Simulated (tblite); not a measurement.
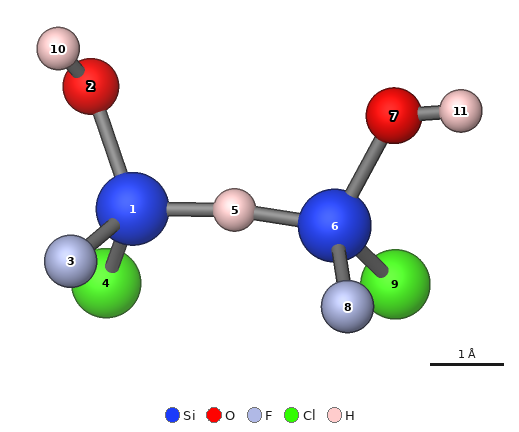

Fig. 1: The starting structure (ball-and-stick view, seen at a tilt; atoms are numbered from 1 in the order of the input).

## Run report: Si2H3Cl2O2F2 (charge −1), geometry relaxation (part 1 of 2)

The run: geometry relaxation of Si2H3Cl2O2F2, charge −1. Method and program: GFN2-xTB geometry optimisation, gas phase (tblite 0.8.0).

Input:
```
{"job": {"kind": "relax", "xc": "GFN2-xTB", "basis": "xTB"}, "charge": -1, "multiplicity": 1}
Si    -0.550206    -1.220857    -0.595810
O     -1.892650    -0.842885     0.519629
F     -0.778283    -2.747452    -1.197956
Cl    -0.590781     0.212863    -2.187220
H      0.701583    -1.146044     0.095096
Si     2.016422    -1.013423     0.571622
O      2.029567    -0.874830     2.331375
F      2.870626    -2.390295     0.096993
Cl     2.910201     0.720182    -0.299213
H     -2.447166    -1.518867     0.983079
H      2.827097    -0.924833     2.885317
```

The first line tells a small driver script what to run in tblite; the rest is the geometry in Å.

Machine: 1 CPU thread, shared host.

Launch command:
```bash
OMP_NUM_THREADS=1 python <driver script> task.json out
```

Log:
```
step      E/eV     max force
  0    -869.44021    8.998
  1    -871.26630    4.431
  2    -871.99259    2.608
  3    -872.19961    1.303
  4    -872.60105    1.593
  5    -873.10489    2.694
  6    -873.51752    2.836
  7    -873.86519    2.548
  8    -874.14330    2.036
  9    -874.38283    1.173
 10    -874.51802    0.909
 11    -874.58698    0.874
 12    -874.64795    1.019
 13    -874.72407    0.685
 14    -874.78002    0.465
 15    -874.82804    0.488
 16    -874.86668    0.561
 17    -874.90565    0.503
 18    -874.94817    0.574
 19    -875.02014    0.873
 20    -875.11703    1.322
 21    -875.18211    1.314
 22    -875.24332    1.528
 23    -875.33456    0.677
 24    -875.37772    0.574
 25    -875.40291    0.563
 26    -875.42343    0.387
 27    -875.43790    0.347
 28    -875.44946    0.340
 29    -875.46458    0.302
 30    -875.47712    0.231
 31    -875.48387    0.133
 32    -875.48725    0.090
 33    -875.48952    0.110
 34    -875.49095    0.118
 35    -875.49227    0.089
 36    -875.49424    0.094
 37    -875.49614    0.126
 38    -875.49797    0.144
 39    -875.49982    0.105
 40    -875.50163    0.094
 41    -875.50343    0.112
 42    -875.50589    0.196
 43    -875.50869    0.232
 44    -875.51146    0.219
 45    -875.51362    0.292
 46    -875.51707    0.170
 47    -875.51995    0.177
 48    -875.52499    0.235
 49    -875.52831    0.180
 50    -875.52962    0.310
 51    -875.53133    0.119
 52    -875.53228    0.096
 53    -875.53596    0.247
 54    -875.53784    0.244
 55    -875.54048    0.180
 56    -875.54167    0.072
 57    -875.54255    0.126
 58    -875.54358    0.130
 59    -875.54521    0.116
 60    -875.54812    0.379
 61    -875.55122    0.096
 62    -875.55283    0.110
 63    -875.55562    0.144
 64    -875.56012    0.307
 65    -875.56995    0.449
 66    -875.58987    0.397
 67    -875.59707    1.082
 68    -875.63047    0.962
 69    -875.67504    0.478
 70    -875.69602    0.691
 71    -875.71943    0.370
 72    -875.72835    0.351
 73    -875.74040    0.343
 74    -875.74643    0.288
 75    -875.75178    0.256
 76    -875.75544    0.338
 77    -875.76420    0.397
 78    -875.76945    0.286
 79    -875.77987    0.249
 80    -875.79894    0.440
 81    -875.81136    0.533
 82    -875.83033    0.491
 83    -875.85230    0.473
 84    -875.87368    0.745
 85    -875.89685    1.082
 86    -875.90724    1.275
 87    -875.92077    1.189
 88    -875.96865    1.191
 89    -876.03538    1.031
 90    -876.10251    1.120
 91    -876.22359    1.418
 92    -876.32315    1.891
 93    -876.37840    2.626
 94    -876.27511    2.221
 95    -876.39936    2.666
 96    -876.48243    2.936
 97    -876.54235    2.624
 98    -876.59458    2.393
 99    -876.77482    2.261
100    -876.97602    1.906
101    -877.24530    2.165
102    -877.46280    1.728
103    -877.58413    0.808
104    -877.65073    1.039
105    -877.71090    0.841
106    -877.79941    0.701
107    -877.83393    0.607
108    -877.86573    0.484
109    -877.88440    0.432
110    -877.89473    0.259
111    -877.90076    0.216
112    -877.90334    0.195
113    -877.90535    0.127
114    -877.90664    0.114
115    -877.90789    0.116
116    -877.90894    0.073
117    -877.91024    0.074
118    -877.91190    0.128
119    -877.91373    0.140
120    -877.91508    0.112
121    -877.91600    0.072
122    -877.91690    0.073
123    -877.91783    0.078
124    -877.91890    0.100
125    -877.92051    0.116
126    -877.92315    0.117
127    -877.92693    0.137
128    -877.93081    0.164
129    -877.93387    0.112
130    -877.93578    0.160
131    -877.93813    0.175
132    -877.94102    0.237
133    -877.94515    0.282
134    -877.94709    0.209
135    -877.94918    0.186
136    -877.95100    0.264
137    -877.95271    0.137
138    -877.95382    0.116
139    -877.95447    0.225
140    -877.95633    0.174
141    -877.95799    0.151
142    -877.96161    0.137
143    -877.96253    0.101
144    -877.96338    0.091
145    -877.96429    0.074
146    -877.96477    0.071
147    -877.96567    0.076
148    -877.96660    0.134
149    -877.96832    0.183
150    -877.97050    0.210
151    -877.97335    0.153
152    -877.97567    0.181
153    -877.97772    0.101
154    -877.97911    0.321
155    -877.98170    0.123
156    -877.98426    0.088
157    -877.98773    0.148
158    -877.99265    0.177
159    -877.99904    0.313
160    -878.00843    0.506
161    -877.99977    0.872
162    -878.00163    0.636
163    -877.99569    0.591
164    -878.00655    0.674
165    -878.00953    0.712
166    -878.02296    0.621
167    -878.07305    1.074
168    -877.99519    2.390
169    -878.11586    1.012
170    -878.13734    0.989
171    -878.18752    0.844
172    -878.27705    0.470
173    -878.31499    0.512
174    -878.34076    0.566
175    -878.35936    0.451
176    -878.38598    0.328
177    -878.40866    0.376
178    -878.42734    0.402
179    -878.43582    0.310
180    -878.44112    0.306
181    -878.44610    0.251
182    -878.45120    0.239
183    -878.45634    0.312
184    -878.46117    0.294
185    -878.46568    0.250
186    -878.47036    0.263
187    -878.47536    0.283
188    -878.48069    0.210
189    -878.48594    0.184
190    -878.49048    0.178
191    -878.49437    0.213
192    -878.49778    0.154
193    -878.50001    0.220
194    -878.50320    0.194
195    -878.50864    0.311
196    -878.51375    0.516
197    -878.51356    0.481
198    -878.52242    0.433
199    -878.53172    0.136
200    -878.54392    0.379
201    -878.54392    0.379
202    -878.57078    0.363
203    -878.59009    0.349
204    -878.60970    0.325
205    -878.61899    0.656
206    -878.63151    0.307
207    -878.63889    0.286
208    -878.64839    0.148
209    -878.65464    0.271
210    -878.65494    0.356
211    -878.65978    0.438
212    -878.65555    0.660
213    -878.66331    0.232
214    -878.66317    0.495
215    -878.66775    0.166
216    -878.66769    0.369
217    -878.67147    0.181
218    -878.67096    0.303
219    -878.67746    0.176
220    -878.67760    0.286
221    -878.68795    0.264
222    -878.69690    0.310
223    -878.69924    0.433
224    -878.71452    0.382
225    -878.72866    0.384
226    -878.74572    0.355
227    -878.75496    0.278
228    -878.75063    0.490
229    -878.75481    0.376
230    -878.75230    0.571
231    -878.75433    0.311
232    -878.75545    0.419
233    -878.75774    0.330
234    -878.75940    0.237
235    -878.76114    0.211
236    -878.76194    0.265
237    -878.76356    0.052
238    -878.76385    0.058
239    -878.76420    0.145
240    -878.76484    0.132
241    -878.76730    0.096
242    -878.76861    0.128
243    -878.77080    0.114
244    -878.77299    0.130
245    -878.77352    0.180
246    -878.77452    0.115
247    -878.77552    0.150
248    -878.77657    0.130
249    -878.77727    0.056
250    -878.77789    0.030
251    -878.77801    0.050
252    -878.77816    0.032
253    -878.77819    0.049
254    -878.77828    0.023
255    -878.77830    0.016
256    -878.77831    0.006
```

Trajectory as extended XYZ (Å, eV, eV/Å), 27 frames, from step=0 to step=256:
```
11
Properties=species:S:1:pos:R:3:forces:R:3 step=0 energy=-869.44021
Si   -0.5502   -1.2209   -0.5958   -8.0820   0.4710  -2.8500
O    -1.8926   -0.8429    0.5196    0.5680  -1.4060  -0.9560
F    -0.7783   -2.7475   -1.1980   -0.5640   0.3940   0.0950
Cl   -0.5908    0.2129   -2.1872   -1.0270  -0.2770  -0.8160
H     0.7016   -1.1460    0.0951   -0.2790  -0.1050   0.4140
Si    2.0164   -1.0134    0.5716    6.8610   0.6430   5.7850
O     2.0296   -0.8748    2.3314    1.3900  -0.3680  -1.6770
F     2.8706   -2.3903    0.0970   -0.0490   1.1000   0.2120
Cl    2.9102    0.7202   -0.2992    0.1920  -1.0090   0.3090
H    -2.4472   -1.5189    0.9831    0.5530   0.5020  -0.8570
H     2.8271   -0.9248    2.8853    0.4370   0.0550   0.3420
11
Properties=species:S:1:pos:R:3:forces:R:3 step=10 energy=-874.51802
Si   -1.1196   -1.1405   -0.8881    0.2860  -0.0180   0.0590
O    -2.3360   -0.9164    0.2246    0.1290   0.0960  -0.3480
F    -1.5540   -2.6623   -1.4235    0.0260   0.4110   0.0080
Cl   -1.4095    0.0823   -2.7026   -0.2270  -0.5260   0.7050
H     0.6287   -1.0437    0.0887   -0.0680  -0.0200  -0.1590
Si    2.4772   -0.9671    0.9617    0.0890  -0.0470   0.0820
O     2.6551   -0.9467    2.5994   -0.0680   0.0560  -0.1680
F     3.5046   -2.1490    0.4063   -0.1490   0.1010   0.4110
Cl    3.5294    0.5838   -0.1043   -0.0650  -0.0980   0.4450
H    -2.6098   -1.6736    0.7409    0.0180   0.0560  -0.2270
H     3.3305   -0.9133    3.2999    0.0290  -0.0120  -0.8080
11
Properties=species:S:1:pos:R:3:forces:R:3 step=20 energy=-875.11703
Si   -1.1309   -1.1808   -0.9133    0.5570   0.7200   0.0480
O    -2.3334   -0.7925    0.1476    0.3680  -0.8060  -0.2020
F    -1.5394   -2.6682   -1.4791    0.0910   0.1270   0.2960
Cl   -1.7308   -0.0504   -2.5148    0.2240  -0.0780   0.0610
H     0.3079   -1.0868   -0.1824   -0.9450  -0.1580  -0.6400
Si    2.5046   -1.0149    1.0614   -0.6560  -0.3190  -0.7670
O     2.6665   -0.8774    2.6778    1.2830  -0.0590   0.3100
F     3.6612   -2.2058    0.7450   -0.0360   0.1100   0.1530
Cl    3.7167    0.6503    0.2477    0.1520   0.1410   0.0260
H    -2.6519   -1.6061    0.5358   -0.3280   0.2190   0.3600
H     3.6261   -0.9138    2.8772   -0.7100   0.1020   0.3540
11
Properties=species:S:1:pos:R:3:forces:R:3 step=30 energy=-875.47712
Si   -1.2869   -1.1292   -1.0197    0.0920  -0.0910   0.1910
O    -2.4128   -0.8636    0.1220   -0.1060  -0.0240  -0.0700
F    -1.5716   -2.6643   -1.4677   -0.0160  -0.0830  -0.0610
Cl   -1.8316   -0.0475   -2.6119    0.0080   0.0510   0.0020
H     0.0560   -1.0747   -0.4960    0.0130   0.1040  -0.1080
Si    2.5811   -1.0885    1.1473   -0.0400  -0.0480  -0.1910
O     2.8640   -0.8988    2.7527   -0.0970   0.0280   0.1550
F     3.7986   -2.2138    0.8567   -0.0040  -0.0680  -0.0540
Cl    3.8931    0.7119    0.3247   -0.0290   0.0240  -0.0090
H    -2.7816   -1.6075    0.5937    0.0530   0.0720   0.0440
H     3.7883   -0.8706    3.0011    0.1270   0.0350   0.1010
11
Properties=species:S:1:pos:R:3:forces:R:3 step=40 energy=-875.50163
Si   -1.2968   -1.1631   -1.0239    0.0400   0.0350  -0.0020
O    -2.4703   -0.8817    0.0615   -0.0120  -0.0520  -0.0300
F    -1.5493   -2.7047   -1.4759    0.0280   0.0850  -0.0050
Cl   -1.8193   -0.0215   -2.5796   -0.0340  -0.0150  -0.0630
H     0.0596   -1.0150   -0.5645   -0.0420  -0.0540   0.0220
Si    2.5782   -1.1229    1.1549    0.0460   0.0340   0.0130
O     2.8736   -0.9113    2.7624    0.0070  -0.0170   0.0370
F     3.7952   -2.2413    0.8430   -0.0050  -0.0230  -0.0090
Cl    3.8695    0.7202    0.3232   -0.0470  -0.0270   0.0020
H    -2.7379   -1.5646    0.6706    0.0590   0.0250   0.0690
H     3.7939   -0.8405    3.0312   -0.0410   0.0100  -0.0330
11
Properties=species:S:1:pos:R:3:forces:R:3 step=50 energy=-875.52962
Si   -1.2818   -1.1485   -1.0374    0.0310  -0.0320  -0.0310
O    -2.5190   -0.9483   -0.0005    0.1320  -0.1600   0.2310
F    -1.4109   -2.6877   -1.5336   -0.0600   0.0030  -0.0500
Cl   -1.8322   -0.0168   -2.5905   -0.0230  -0.0380   0.0100
H     0.0537   -1.0278   -0.5121   -0.0230   0.0950   0.0030
Si    2.5192   -1.1613    1.1503    0.0330  -0.0880   0.0380
O     2.8342   -0.9471    2.7551   -0.0090   0.0250   0.0380
F     3.7466   -2.2720    0.8270   -0.0310   0.0340  -0.0260
Cl    3.7353    0.6835    0.3255   -0.0110   0.0150  -0.0290
H    -2.5025   -1.4248    0.8318   -0.0230   0.1600  -0.1960
H     3.7539   -0.7957    2.9873   -0.0160  -0.0120   0.0120
11
Properties=species:S:1:pos:R:3:forces:R:3 step=60 energy=-875.54812
Si   -1.2606   -1.1646   -1.0688    0.0150   0.0880   0.0230
O    -2.4550   -1.0197    0.0235    0.0650  -0.1230   0.3260
F    -1.3470   -2.6734   -1.6444   -0.0250  -0.0410   0.0600
Cl   -1.9005   -0.0593   -2.6081   -0.0440   0.0190   0.0040
H     0.0491   -0.9432   -0.5224    0.0820  -0.0030  -0.0850
Si    2.4656   -1.2242    1.1876   -0.0230  -0.0690   0.0510
O     2.8172   -0.9879    2.7829    0.0230   0.0550   0.0100
F     3.7161   -2.2890    0.8253   -0.0050   0.0130  -0.0170
Cl    3.5858    0.6516    0.3008   -0.0220   0.0130  -0.0120
H    -2.3039   -1.2698    0.9392   -0.0360   0.0810  -0.3690
H     3.7297   -0.7667    2.9873   -0.0290  -0.0340   0.0090
11
Properties=species:S:1:pos:R:3:forces:R:3 step=70 energy=-875.69602
Si   -0.9352   -1.1080   -1.0555   -0.0400  -0.1750  -0.0120
O    -1.8607   -1.2265    0.2755    0.3910   0.4400   0.3630
F    -0.9825   -2.6181   -1.6346    0.0230   0.1170   0.0370
Cl   -2.1139   -0.1387   -2.4119    0.1570  -0.0570   0.1480
H     0.4272   -0.6617   -0.9901   -0.3530   0.0280  -0.0830
Si    2.0336   -1.5226    1.3125   -0.0380   0.1280   0.2030
O     2.5712   -1.0379    2.7977   -0.0710  -0.1890  -0.2320
F     3.3795   -2.3937    0.8216   -0.0400   0.1210   0.0540
Cl    2.6508    0.5765    0.1243   -0.0480  -0.1390   0.0290
H    -1.5686   -0.8247    1.1053   -0.0610  -0.3320  -0.5340
H     3.4949   -0.7910    2.8581    0.0800   0.0580   0.0260
11
Properties=species:S:1:pos:R:3:forces:R:3 step=80 energy=-875.79894
Si   -0.9059   -1.1251   -1.1026    0.4000   0.1330   0.1230
O    -1.5803   -1.1792    0.3609    0.0200   0.2830   0.0880
F    -0.8944   -2.6424   -1.6340   -0.0470  -0.0550  -0.0090
Cl   -2.2339   -0.2302   -2.3306   -0.1220   0.0030  -0.0670
H     0.3817   -0.5066   -1.2422   -0.2050  -0.1530  -0.0780
Si    1.8756   -1.5632    1.4124    0.0980  -0.0670   0.0210
O     2.5411   -1.1049    2.8482    0.1770   0.1850   0.0280
F     3.2393   -2.3623    0.8359   -0.1450   0.0150  -0.0890
Cl    2.3542    0.4555    0.1682    0.0400   0.0760   0.0450
H    -1.1273   -0.7193    1.0750    0.0260  -0.3110  -0.1020
H     3.4462   -0.7686    2.8119   -0.2430  -0.1090   0.0390
11
Properties=species:S:1:pos:R:3:forces:R:3 step=90 energy=-876.10251
Si   -0.9430   -1.0529   -1.1573    0.1650   0.1600  -0.1080
O    -1.0655   -0.8301    0.4064   -0.1950   0.2400  -1.0470
F    -0.8596   -2.6572   -1.3699   -0.0600  -0.0370  -0.2170
Cl   -2.5682   -0.4508   -2.2218   -0.1260  -0.0650   0.1580
H     0.1402   -0.4999   -1.9789   -0.2370  -0.1950   0.3670
Si    1.6644   -1.4632    1.6304    0.3220  -0.1060   0.1180
O     2.5632   -1.1536    2.9937   -0.3010   0.0310  -0.3390
F     2.8504   -2.3305    0.7990   -0.2750   0.0380   0.1210
Cl    2.0248    0.3795    0.4359    0.2110   0.3520  -0.1140
H    -0.1150   -0.9575    0.8509    0.3900  -0.4000   0.9710
H     3.4046   -0.7303    2.8147    0.1070  -0.0190   0.0910
```
